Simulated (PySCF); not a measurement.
```xyz
7
charge 0, multiplicity 1
C     0.8488    1.4637   -1.1323
C     0.6632    0.4874   -0.2588
N     0.5487   -0.4162    0.5616
Si   -0.9329   -1.2714    1.0184
H    -1.0546   -1.0673    2.4795
H    -2.1215   -0.7640    0.2914
H    -0.6615   -2.6920    0.7027
```

Describe the molecule in this file.

Formula C₂H₃NSi. Coordination: 1 C linear; 1 N bent; 1 Si tetrahedral.

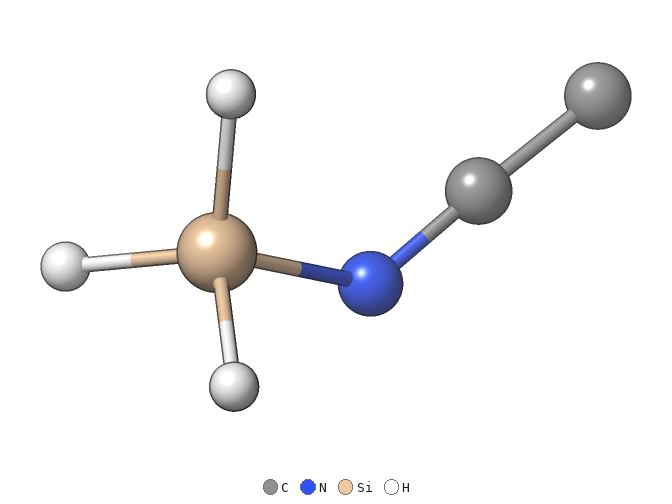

The picture comes from a calculation with PySCF.

Run time: the B3LYP-D4/def2-TZVPP run behind this (7 atoms in its input) took 8.5 s (wall time) on 2 threads of AMD EPYC 7B13. The host was shared with other jobs, which can slow a run.
